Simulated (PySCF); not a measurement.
# H5O3PSi (SMILES O[Si](O)(O)P): what the fields show

Input

```
{"job": {"kind": "nmr", "xc": "PBE0", "basis": "pcSseg-2"}, "charge": 0, "multiplicity": 1}
O     -1.323766    -0.465592    -1.115600
Si    -0.254217     0.185146    -0.024770
O     -0.498797    -0.333770     1.525334
O     -0.546191     1.811392    -0.066740
P      1.855652    -0.325019    -0.609775
H     -1.272863    -1.411262    -1.280219
H     -1.280119     0.030440     1.956525
H     -0.874443     2.150624    -0.904957
H      2.371249     0.039506     0.671220
H      1.698505    -1.699661    -0.243239
```

Command:

```sh
OMP_NUM_THREADS=1 python cluster_run.py task.json out
```

Geometry: PBE0-D3(BJ)/def2-SVP.

Method: PySCF, PBE0/pcSseg-2, SCF density, gas phase, non-relativistic.

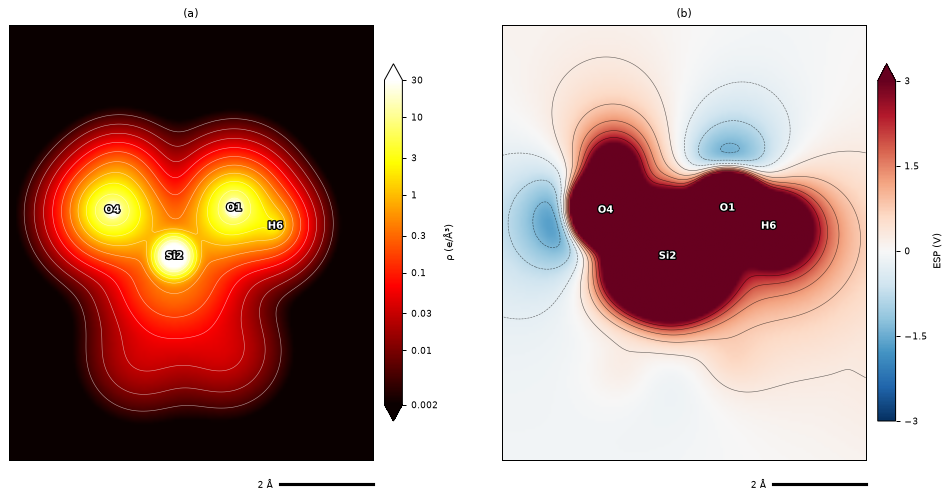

Figure 1. (a) total electron density; (b) electrostatic potential on the plane of atoms Si2, O1 and H6.

Interpret the plot.

The section cuts through O, Si and H sites.
Si–O (1.65 Å): the density is about 1.2 e/Å³ at the midpoint.
O–H (0.96 Å): ρ is about 3.8 e/Å³ halfway.
In this plane, outside the dense part of the molecule, the potential is most negative (−1.6 V) near O4.

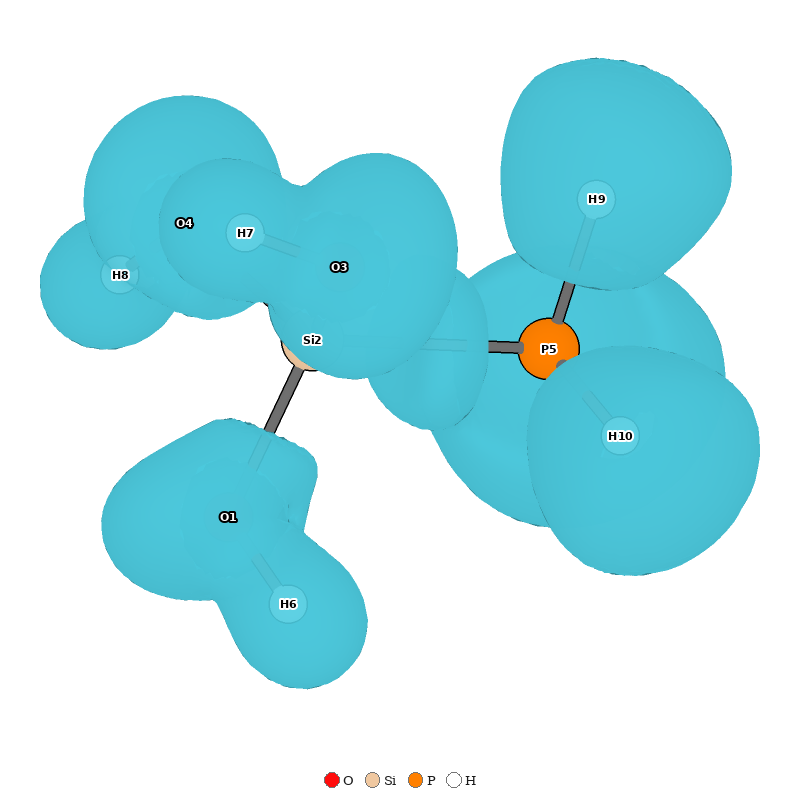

Figure 2. Isosurface of the ELF at 0.75 (cyan), seen across its widest extent. Core shells and regions of very low density are left out.

Identify the bonds, lone pairs and shells in this picture.

The ELF exceeds this value in three joined regions spread over several atoms (H, O), in which their bonds and any lone pairs are merged and one joined region spread over several atoms (H, P), in which their bonds and any lone pairs are merged. Along the contacts the grid gives the following. Si–O (1.65 Å): the ELF peaks at about 0.85 between the atoms; a shared but strongly polarised pair. Si–P (2.25 Å): the ELF peaks at about 0.95 between the atoms: localised, covalent bonding.

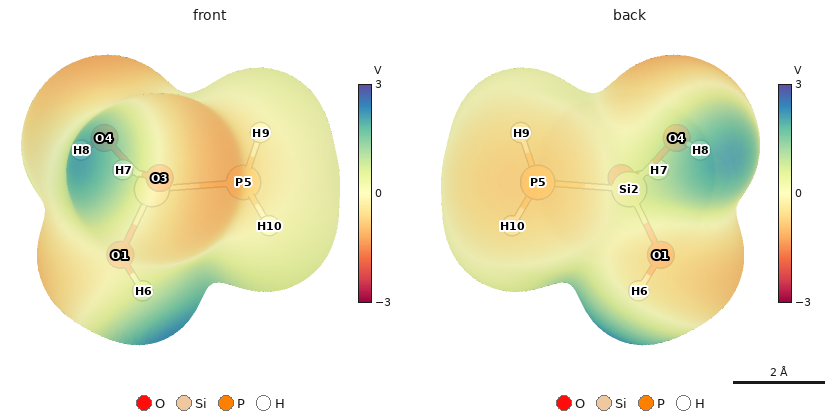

Figure 3. The electrostatic potential painted on the density surface at 0.001 e/bohr³, seen from the front and from behind; red is negative and blue positive.

Describe the electrostatic potential map.

The most negative region (about −1.1 V) lies over O3 and O4, the most positive (about +2.2 V) over H6.

How polar is the molecule by this calculation?

Its dipole moment is 1.46 D.

Time and hardware: the PBE0/pcSseg-2 NMR shielding run behind this (10 atoms in its input) took 47 s (wall time) on one thread of Intel Xeon Platinum 8375C, with a peak memory of 0.95 GiB. The host was shared with other jobs, which can slow a run.
